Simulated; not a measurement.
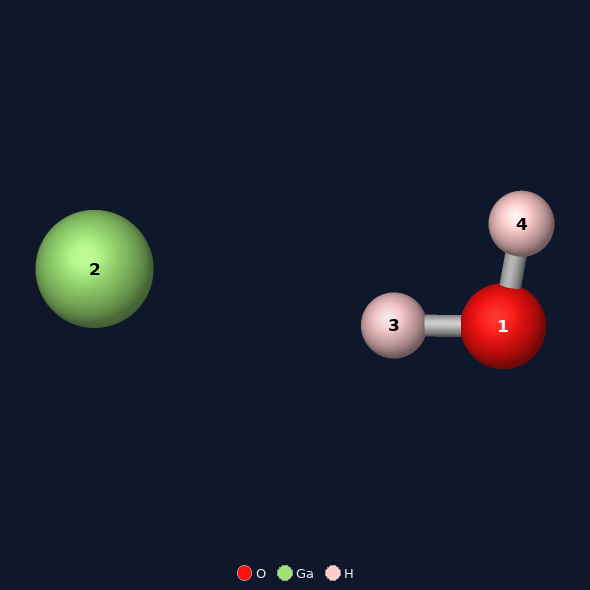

Numbered structure. State: charge −1, singlet. The computed structure is the end point of a PBE0-D4/def2-TZVPD optimisation. No frequency run is at hand to confirm it as a minimum.

List the bonds and their lengths.

```
 bond  length (Å)
O1–H3       0.995
O1–H4       0.964
```

The PBE0-D4/def2-TZVPD run behind this (4 atoms in its input) took 15 s (wall time) on 2 threads of Arm Neoverse V2. The host was shared with other jobs. The program was a development build.
